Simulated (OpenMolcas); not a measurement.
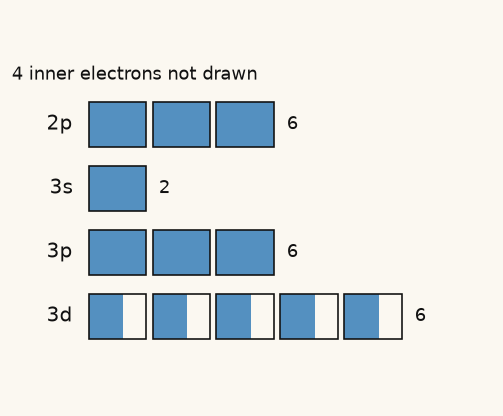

Fig. 1: The outer shells of the leading configuration of the lowest level: a box for each of the 2l + 1 orbitals, shaded by the share of the shell that is filled, with the electron count at the right.

**Co³⁺ complex: multiconfigurational calculation (part 1 of 2)**

Co³⁺ with 6 ligands (F; tetragonal octahedron, 1.92 Å), neutralised by 6 outer point charges of +0.5 e, whose field is part of the energies. Computed at this level: state-averaged CASSCF, active space 6 electrons in the shell 3d, basis ANO-RCC-VTZP on the metal and ANO-RCC-VDZP on the ligands, DKH2 scalar Hamiltonian, spin-orbit coupling by RASSI with atomic mean-field integrals (OpenMolcas).

### The input
```
&GATEWAY
Coord
7

Co 0.0 0.0 0.0
F 1.920000 0.000000 0.000000
F 0.000000 1.920000 0.000000
F -1.920000 0.000000 0.000000
F 0.000000 -1.920000 0.000000
F 0.000000 0.000000 1.996800
F 0.000000 0.000000 -1.996800
Basis=Co.ANO-RCC-VTZP,F.ANO-RCC-VDZP
Group=XYZ
NoMove
AngMom=0.0 0.0 0.0
AMFI
RICD
XField
3 Angstrom 0
5.120000 0.000000 0.000000 0.500000
0.000000 5.120000 0.000000 0.500000
0.000000 0.000000 5.196800 0.500000
&SEWARD
&RASSCF
FileOrb=start.orb
Symmetry=1
Spin=5
nActEl=6 0 0
Inactive=18 21
Ras2=5 0
CIRoot=5 5 1
SDav=5
CIMx=300
Iter=150 100
PrWF=0.3
OrbListing=Nothing
MaxOrb=0
LevShft=1.0
>>> COPY $Project.JobIph JOB001
&RASSCF
FileOrb=start.orb
Symmetry=1
Spin=3
nActEl=6 0 0
Inactive=18 21
Ras2=5 0
CIRoot=45 45 1
SDav=45
CIMx=300
Iter=150 100
PrWF=0.3
OrbListing=Nothing
MaxOrb=0
LevShft=1.0
>>> COPY $Project.JobIph JOB002
&RASSCF
FileOrb=start.orb
Symmetry=1
Spin=1
nActEl=6 0 0
Inactive=18 21
Ras2=5 0
CIRoot=50 50 1
SDav=50
CIMx=300
Iter=150 100
PrWF=0.3
OrbListing=Nothing
MaxOrb=0
LevShft=1.0
>>> COPY $Project.JobIph JOB003
&RASSI
NrOfJobIphs=3 5 45 50
1 2 3 4 5
1 2 3 4 5 6 7 8 9 10 11 12 13 14 15 16 17 18 19 20 21 22 23 24 25 26 27
28 29 30 31 32 33 34 35 36 37 38 39 40 41 42 43 44 45
1 2 3 4 5 6 7 8 9 10 11 12 13 14 15 16 17 18 19 20 21 22 23 24 25 26 27
28 29 30 31 32 33 34 35 36 37 38 39 40 41 42 43 44 45 46 47 48 49 50
IphNames
JOB001
JOB002
JOB003
EJob
SpinOrbit
DIPRint=1.0
SOCoupling=1000.0
Subsets=2
Property=9
'ANGMOM' 1 'ANGMOM' 2 'ANGMOM' 3 'MLTPL  1' 1 'MLTPL  1' 2 'MLTPL  1' 3
'AMFI' 1 'AMFI' 2 'AMFI' 3
SOProperty=3
'ANGMOM' 1 'ANGMOM' 2 'ANGMOM' 3
```

The file start.orb holds starting orbitals from an earlier step. A driver script formed the levels outside the program, from RASSI's spin-orbit matrix and the active-space energies, averaged over the components of each term or state.

Hardware: 1 thread of Arm Neoverse V2, 24 GiB of memory available, shared host.

Run as:
```bash
OMP_NUM_THREADS=1 MOLCAS_MEM=2457 MOLCAS_PROJECT=a pymolcas a.inp > a.log  # once for each step of the input, in one work folder
```

### Log (extracts)
```
--- SEWARD ---
Basis set label: CO.ANO-RCC...6S5P3D2F1G.

      Electronic valence basis set:
      ------------------
      Associated Effective Charge  27.000000 au
      Associated Actual Charge     27.000000 au
      Nuclear Model: Point charge

      Shell  nPrim  nBasis  Cartesian Spherical Contaminant
         s      21       6        X
         p      15       5        X
         d      10       3                 X
         f       6       2                 X
         g       4       1                 X
                  Relativistic Douglas-Kroll-Hess integrals:
                    - DKH order of Hamiltonian: 2
                    - DKH order of Properties : 0
                  Atomic mean-field integrals
--- RASSCF ---
Wave function specifications:
      -----------------------------

      Number of closed shell electrons          78
      Number of electrons in active shells       6
      Max number of holes in RAS1 space          0
      Max nr of electrons in RAS3 space          0
      Number of inactive orbitals               39
      Number of active orbitals                  5
      Number of secondary orbitals              99
      Spin quantum number                      2.0
      State symmetry                             1
Orbital specifications:
      -----------------------

      Symmetry species                           1   2
                                                ag  au
      Frozen orbitals                            0   0
      Inactive orbitals                         18  21
      Active orbitals                            5   0
      RAS1 orbitals                              0   0
      RAS2 orbitals                              5   0
      RAS3 orbitals                              0   0
      Secondary orbitals                        49  50
      Deleted orbitals                           0   0
      Number of basis functions                 72  71
      Number of CSFs                             5
      Number of root(s) required                 5
      Iter CI   SX   CI       RASSCF       Energy    max ROT     max BLB   max BLB  Level Ln srch  Step   QN
          iter iter root      energy       change     param      element    value   shift minimum  type update
 Nr of preliminary CI iterations:   1
      Total energies have been shifted. Add                -1000.00 au
        1   1   13    0  -988.94780923    0.00E+00  -8.62E-02   23  29 1  4.65E-01*  1.54   0.00    SX    NO
        2   1   14    0  -989.88480084   -9.37E-01* -6.03E-02   15  43 2 -1.16E-01*  1.08   0.00    SX    NO
        3   1   13    0  -990.01768108   -1.33E-01*  3.12E-02   15  64 1  4.88E-02*  0.94   0.00    SX    NO
        4   1   13    0  -990.03474815   -1.71E-02*  1.51E-02   15  64 1  2.05E-02*  0.91   0.00    SX    NO
        5   1   12    0  -990.03842982   -3.68E-03*  1.35E-02   21  44 2 -9.77E-03*  0.89   1.95    LS   YES
        6   1   12    0  -990.03957954   -1.15E-03* -1.97E-03    6  34 2 -4.42E-03*  0.88   1.07    QN   YES
        7   1   11    0  -990.03980466   -2.25E-04* -1.72E-03    6  34 2 -3.34E-03*  0.88   1.89    LS   YES
        8   1   10    0  -990.03986824   -6.36E-05* -6.60E-04   23  29 1  2.41E-03*  0.88   1.01    QN   YES
        9   1   10    0  -990.03990051   -3.23E-05*  6.66E-04    6  34 2  1.68E-03*  0.88   1.27    QN   YES
       10   1    9    0  -990.03991001   -9.50E-06*  2.62E-04    6  34 2  5.71E-04*  0.88   1.27    QN   YES
       11   1    8    0  -990.03991160   -1.59E-06*  1.13E-04    6  44 2  1.40E-04*  0.88   1.31    QN   YES
       12   1    7    0  -990.03991188   -2.80E-07*  5.43E-05    6  34 2 -7.96E-05   0.88   1.34    QN   YES
       13   1    7    0  -990.03991194   -5.71E-08*  2.80E-05    6  34 2 -4.25E-05   0.88   1.34    QN   YES
       14   1    6    0  -990.03991195   -1.12E-08* -1.62E-05   18  30 1 -2.35E-05   0.88   1.33    QN   YES
       15   1    6    0  -990.03991195   -2.29E-09  -1.08E-05   18  30 1 -1.34E-05   0.88   1.39    QN   YES
      Convergence after 15 iterations
       16   1    6    0  -990.03991195   -6.25E-10  -1.08E-05   18  30 1 -6.30E-06   0.88   1.39    QN   YES
      Natural orbitals and occupation numbers for root  1
      sym 1:   1.000000   1.000000   1.000000   2.000000   1.000000
      Natural orbitals and occupation numbers for root  2
      sym 1:   1.000000   2.000000   1.000000   1.000000   1.000000
      Natural orbitals and occupation numbers for root  3
      sym 1:   2.000000   1.000000   1.000000   1.000000   1.000000
::    RASSCF root number  1 Total energy:  -1990.05765384
::    RASSCF root number  2 Total energy:  -1990.05765384
::    RASSCF root number  3 Total energy:  -1990.05504414
::    RASSCF root number  4 Total energy:  -1990.01988351
::    RASSCF root number  5 Total energy:  -1990.00932445
--- RASSCF ---
Wave function specifications:
      -----------------------------

      Number of closed shell electrons          78
      Number of electrons in active shells       6
      Max number of holes in RAS1 space          0
      Max nr of electrons in RAS3 space          0
      Number of inactive orbitals               39
      Number of active orbitals                  5
      Number of secondary orbitals              99
      Spin quantum number                      1.0
      State symmetry                             1
Orbital specifications:
      -----------------------

      Symmetry species                           1   2
                                                ag  au
      Frozen orbitals                            0   0
      Inactive orbitals                         18  21
      Active orbitals                            5   0
      RAS1 orbitals                              0   0
      RAS2 orbitals                              5   0
      RAS3 orbitals                              0   0
      Secondary orbitals                        49  50
      Deleted orbitals                           0   0
      Number of basis functions                 72  71
      Number of CSFs                            45
      Number of root(s) required                45
      Iter CI   SX   CI       RASSCF       Energy    max ROT     max BLB   max BLB  Level Ln srch  Step   QN
          iter iter root      energy       change     param      element    value   shift minimum  type update
 Nr of preliminary CI iterations:   1
      Total energies have been shifted. Add                -1000.00 au
        1   1    9    0  -989.87165666    0.00E+00  -1.50E-02   20  26 1 -2.12E-02*  0.90   0.00    SX    NO
        2   1   10    0  -989.87342617   -1.77E-03*  1.08E-02   11  23 1 -9.64E-03*  0.90   0.00    SX    NO
        3   1   10    0  -989.87394195   -5.16E-04* -5.50E-03   11  23 1 -4.89E-03*  0.90   0.00    SX    NO
        4   1    9    0  -989.87411164   -1.70E-04* -3.63E-03   11  23 1 -3.24E-03*  0.90   0.00    SX    NO
        5   1    9    0  -989.87417016   -5.85E-05* -4.87E-03   11  23 1 -1.79E-03*  0.89   2.36    LS   YES
        6   1    9    0  -989.87419932   -2.92E-05* -3.50E-04    9  34 2  2.14E-03*  0.89   1.02    QN   YES
        7   1    9    0  -989.87420239   -3.07E-06* -1.07E-04    8  33 2 -5.34E-04*  0.89   0.80    QN   YES
        8   1    8    0  -989.87420290   -5.09E-07*  9.91E-05   10  24 1 -2.25E-04*  0.89   1.33    QN   YES
        9   1    7    0  -989.87420300   -1.08E-07*  5.88E-05   10  24 1 -1.00E-04*  0.89   1.35    QN   YES
       10   1    6    0  -989.87420302   -1.95E-08* -1.87E-05   10  30 1 -2.46E-05   0.89   1.26    QN   YES
       11   1    6    0  -989.87420303   -3.21E-09  -1.20E-05   10  30 1 -2.13E-05   0.89   1.47    QN   YES
      Convergence after 11 iterations
       12   1    6    0  -989.87420303   -9.82E-10  -1.20E-05   10  30 1 -1.11E-05   0.89   1.47    QN   YES
      Natural orbitals and occupation numbers for root  1
      sym 1:   1.922096   1.922691   1.041976   1.052768   0.060469
      Natural orbitals and occupation numbers for root  2
      sym 1:   1.922691   0.060469   1.041976   1.922096   1.052768
      Natural orbitals and occupation numbers for root  3
      sym 1:   1.924300   1.046775   0.070461   1.924300   1.034164
::    RASSCF root number  1 Total energy:  -1989.98343771
::    RASSCF root number  2 Total energy:  -1989.98343771
::    RASSCF root number  3 Total energy:  -1989.97694354
::    RASSCF root number  4 Total energy:  -1989.96587568
::    RASSCF root number  5 Total energy:  -1989.95984818
::    RASSCF root number  6 Total energy:  -1989.95984818
::    RASSCF root number  7 Total energy:  -1989.94922725
::    RASSCF root number  8 Total energy:  -1989.94295951
::    RASSCF root number  9 Total energy:  -1989.94295951
::    RASSCF root number 10 Total energy:  -1989.93319160
::    RASSCF root number 11 Total energy:  -1989.93319160
::    RASSCF root number 12 Total energy:  -1989.93235196
::    RASSCF root number 13 Total energy:  -1989.92631844
::    RASSCF root number 14 Total energy:  -1989.92612468
::    RASSCF root number 15 Total energy:  -1989.92434373
::    RASSCF root number 16 Total energy:  -1989.92300190
::    RASSCF root number 17 Total energy:  -1989.92300190
::    RASSCF root number 18 Total energy:  -1989.90311926
::    RASSCF root number 19 Total energy:  -1989.90311926
::    RASSCF root number 20 Total energy:  -1989.90225661
::    RASSCF root number 21 Total energy:  -1989.89962786
::    RASSCF root number 22 Total energy:  -1989.89787420
::    RASSCF root number 23 Total energy:  -1989.89628329
::    RASSCF root number 24 Total energy:  -1989.89628329
::    RASSCF root number 25 Total energy:  -1989.88966823
::    RASSCF root number 26 Total energy:  -1989.88959066
::    RASSCF root number 27 Total energy:  -1989.87636270
::    RASSCF root number 28 Total energy:  -1989.87200955
::    RASSCF root number 29 Total energy:  -1989.86827973
::    RASSCF root number 30 Total energy:  -1989.86827973
--- RASSCF ---
Wave function specifications:
      -----------------------------

      Number of closed shell electrons          78
      Number of electrons in active shells       6
      Max number of holes in RAS1 space          0
      Max nr of electrons in RAS3 space          0
      Number of inactive orbitals               39
      Number of active orbitals                  5
      Number of secondary orbitals              99
      Spin quantum number                      0.0
      State symmetry                             1
Orbital specifications:
      -----------------------

      Symmetry species                           1   2
                                                ag  au
      Frozen orbitals                            0   0
      Inactive orbitals                         18  21
      Active orbitals                            5   0
      RAS1 orbitals                              0   0
      RAS2 orbitals                              5   0
      RAS3 orbitals                              0   0
      Secondary orbitals                        49  50
      Deleted orbitals                           0   0
      Number of basis functions                 72  71
      Number of CSFs                            50
      Number of root(s) required                50
      Iter CI   SX   CI       RASSCF       Energy    max ROT     max BLB   max BLB  Level Ln srch  Step   QN
          iter iter root      energy       change     param      element    value   shift minimum  type update
 Nr of preliminary CI iterations:   1
      Total energies have been shifted. Add                -1000.00 au
        1   1    9    0  -989.79272188    0.00E+00   6.49E-03   22  28 1 -8.01E-03*  0.89   0.00    SX    NO
        2   1   10    0  -989.79323080   -5.09E-04* -4.69E-03   12  21 1  4.07E-03*  0.89   0.00    SX    NO
        3   1   10    0  -989.79339528   -1.64E-04*  2.49E-03   12  21 1  2.16E-03*  0.89   0.00    SX    NO
        4   1    9    0  -989.79345369   -5.84E-05*  1.67E-03   12  21 1  1.45E-03*  0.89   0.00    SX    NO
        5   1    9    0  -989.79347522   -2.15E-05*  2.47E-03   12  21 1  8.27E-04*  0.88   2.50    LS   YES
        6   1    9    0  -989.79348729   -1.21E-05* -1.44E-04    9  34 2  1.19E-03*  0.88   1.01    QN   YES
        7   1    8    0  -989.79348825   -9.54E-07* -4.93E-05    7  33 2 -3.38E-04*  0.88   0.79    QN   YES
        8   1    7    0  -989.79348844   -1.93E-07*  6.71E-05   10  24 1 -1.47E-04*  0.88   1.35    QN   YES
        9   1    7    0  -989.79348848   -4.36E-08* -3.87E-05   10  24 1 -6.42E-05   0.88   1.34    QN   YES
       10   1    6    0  -989.79348849   -7.79E-09   1.21E-05   10  24 1 -1.51E-05   0.88   1.26    QN   YES
      Convergence after 10 iterations
       11   1    6    0  -989.79348849   -1.27E-09   1.21E-05   10  30 1 -1.21E-05   0.88   1.26    QN   YES
      Natural orbitals and occupation numbers for root  1
      sym 1:   1.954263   0.061309   1.954472   1.954472   0.075483
      Natural orbitals and occupation numbers for root  2
      sym 1:   1.967758   0.109101   1.061574   1.913960   0.947607
      Natural orbitals and occupation numbers for root  3
      sym 1:   1.913960   0.109101   1.967758   1.061574   0.947607
::    RASSCF root number  1 Total energy:  -1989.96585875
::    RASSCF root number  2 Total energy:  -1989.93406846
::    RASSCF root number  3 Total energy:  -1989.93406846
::    RASSCF root number  4 Total energy:  -1989.92863109
::    RASSCF root number  5 Total energy:  -1989.90212169
::    RASSCF root number  6 Total energy:  -1989.90072966
::    RASSCF root number  7 Total energy:  -1989.90072966
::    RASSCF root number  8 Total energy:  -1989.89360803
::    RASSCF root number  9 Total energy:  -1989.88496337
::    RASSCF root number 10 Total energy:  -1989.88258747
::    RASSCF root number 11 Total energy:  -1989.87899542
::    RASSCF root number 12 Total energy:  -1989.87391476
::    RASSCF root number 13 Total energy:  -1989.87391476
::    RASSCF root number 14 Total energy:  -1989.86592042
::    RASSCF root number 15 Total energy:  -1989.86567524
::    RASSCF root number 16 Total energy:  -1989.86553503
::    RASSCF root number 17 Total energy:  -1989.86553503
::    RASSCF root number 18 Total energy:  -1989.84611673
::    RASSCF root number 19 Total energy:  -1989.84445001
::    RASSCF root number 20 Total energy:  -1989.84385414
::    RASSCF root number 21 Total energy:  -1989.84264190
::    RASSCF root number 22 Total energy:  -1989.84264190
::    RASSCF root number 23 Total energy:  -1989.83638470
::    RASSCF root number 24 Total energy:  -1989.83483631
::    RASSCF root number 25 Total energy:  -1989.83483631
::    RASSCF root number 26 Total energy:  -1989.81779237
::    RASSCF root number 27 Total energy:  -1989.80177195
::    RASSCF root number 28 Total energy:  -1989.80169624
::    RASSCF root number 29 Total energy:  -1989.79546561
::    RASSCF root number 30 Total energy:  -1989.79005633
```

(Continued in part 2.) Outcome of the run: converged.

Cost: the OpenMolcas run behind this (7 atoms in its input) took 45 s of wall time on one thread of Arm Neoverse V2. The machine was shared, so the time is rough.
